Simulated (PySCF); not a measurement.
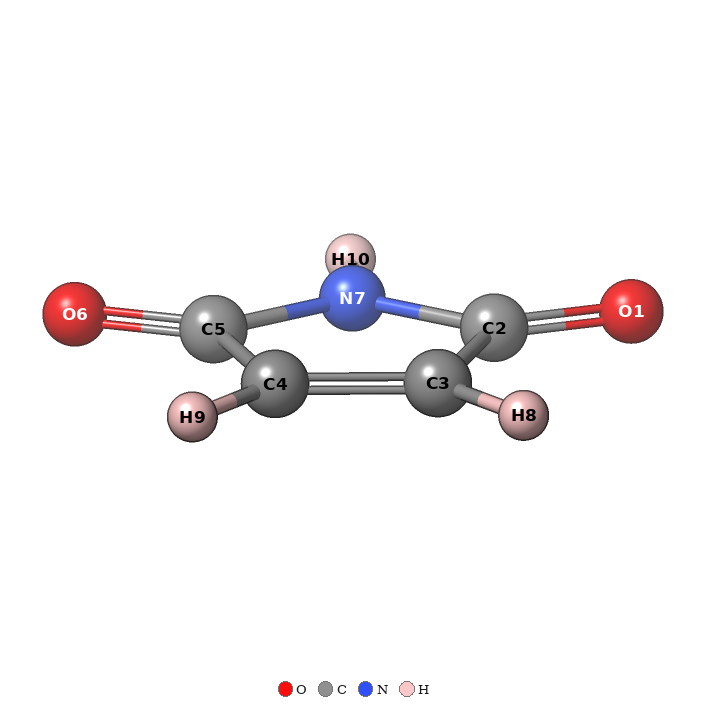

Atoms fade into the background with distance from the viewer. The geometry was computed by an optimisation with PBE0-D3(BJ)/def2-SVP. No frequency run is at hand to confirm it as a minimum.

Question: What is the conformation of the ring C2–C3–C4–C5–N7?

Answer: It is planar. The Cremer–Pople amplitude Q is 0.00 Å.

Question: Give the torsion angles round the ring, beginning with the bond from its second to its third atom.

Answer: 0°, 0°, 0°, 0°, 0°.

The PBE0-D3(BJ)/def2-SVP geometry optimisation behind this (10 atoms in its input) needed 19 s (wall time) on one thread (processor not recorded).
